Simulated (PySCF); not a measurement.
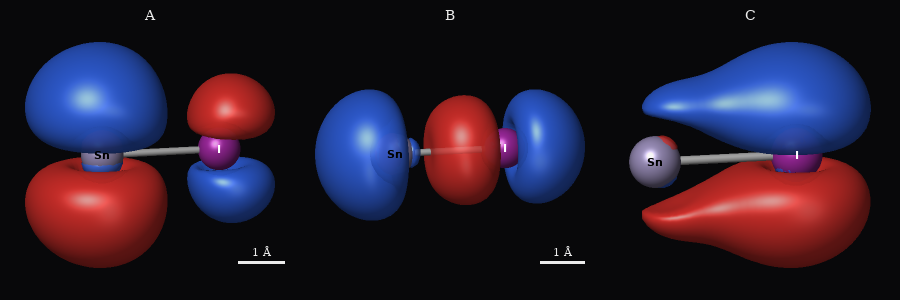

The picture shows: SnI (charge +1). Three frontier orbitals, each drawn at the value that holds 80 % of its norm (blue and red are the two phases), in no order; of a degenerate pair one member is drawn.

Core potentials replace the inner electrons of Sn and I.

Level of theory: PySCF 2.14.0, PBE0/cc-pVDZ(-PP), non-relativistic Hamiltonian with scalar-relativistic core potentials where named, at a bond length of 2.622 Å.

Name the orbitals and rank them from lowest to highest energy.

Answer. Orbital B: σ, occupied, −13.83 eV; shared between the atoms (Sn 45 %, I 55 %).
Orbital C: π, occupied, −13.40 eV; mainly on I (90 %).
Orbital A: π, empty, −8.75 eV; mainly on Sn (90 %).
